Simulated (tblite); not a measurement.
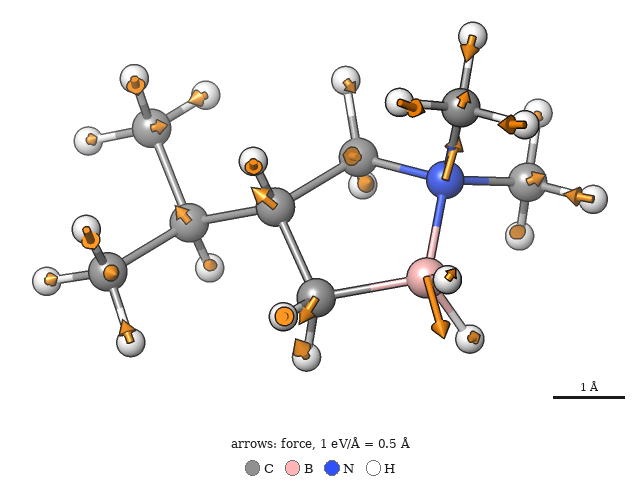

Starting geometry of C8H20BN with the computed forces as orange arrows. A ball-and-stick model, seen at a tilt.

Theory: tblite 0.8.0, GFN2-xTB geometry optimisation, gas phase. 

Q: Is this structure relaxed? If not, where do the atoms go?

A: It isn't relaxed: the largest force vector, on the B atom, is 2.22 eV/Å. The final displacements have little in common with the starting forces (cosine between the two patterns 0.14). The energy falls by 11.0 kcal/mol in 158 geometry steps. An H atom moves most after the best rigid fit: 0.62 Å. Largest moves by element: H 0.62 Å, B 0.28 Å, C 0.24 Å, N 0.04 Å. Near-neighbour distances that change, for instance: B–N 1.556 → 1.650 Å, B–C 1.603 → 1.637 Å, C–H 1.125 → 1.094 Å, C–C 1.513 → 1.542 Å. Bond angles that change, for instance: C–B–H 109.2° → 115.9°, N–B–H 112.1° → 106.1°, C–B–N 106.3° → 100.3°. Among other motions, torsion angles change about B–N by about 20°.

Time and hardware: the GFN2-xTB geometry optimisation behind this (30 atoms in its input) took 2.9 s (wall time) on one thread of Arm Neoverse N1, with a peak memory of 0.18 GiB. The host was shared with other jobs.
